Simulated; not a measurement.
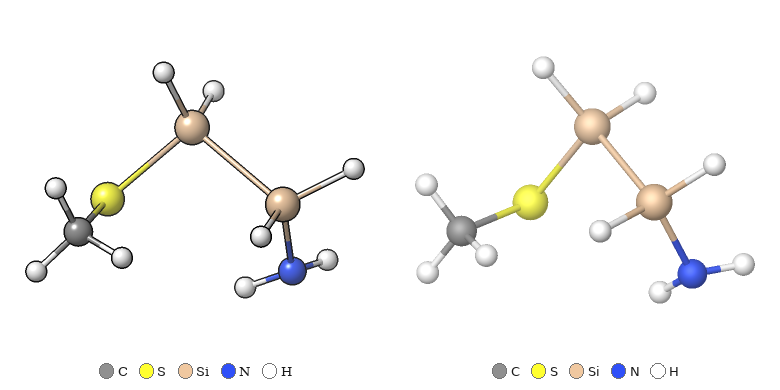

Both panels show the same species.

The computed structure is the end point of a PBE-D4/def2-SVP optimisation. No frequency run is at hand to confirm it as a minimum.

Question: Give the formula.

Answer: CH9NSSi2, 14 atoms: 1 carbon, 9 hydrogen, 1 nitrogen, 1 sulfur and 2 silicon.

Question: Which point group does it belong to?

Answer: C1.

Time and hardware: the calculation behind this (14 atoms in its input) took 28 s on 2 threads of AMD EPYC 7R13. The host was shared, and the program was a development build.
